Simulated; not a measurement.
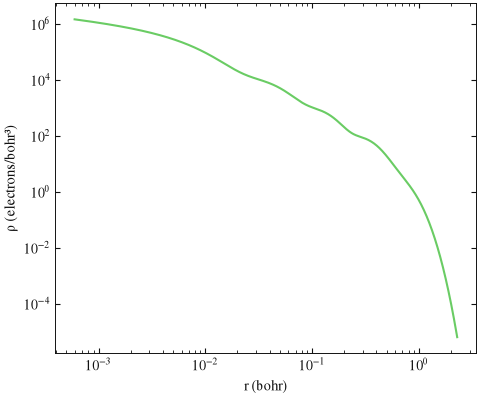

The Po¹⁹⁺ ion in the configuration [Kr] 4d10 4f14 5s2 5p3. Computed with the in-house radial solver: scalar-relativistic Kohn-Sham, PBE, spin-unpolarised, spherical densities, finite nucleus.

The plot shows the electron density ρ(r) on a logarithmic scale.

Question: Read the plot.

Answer: The density falls from 1.5×10⁶ electrons/bohr³ at the inner end (r = 0.00060 bohr) to 0.001 at r = 1.75 bohr, a common measure of the size of an atom or ion. The steps in the slope mark the shells; the radial density has its minima at 0.020, 0.086 and 0.24 bohr.

Run time: the run behind this took 0.19 s of wall time on one thread (processor not recorded).
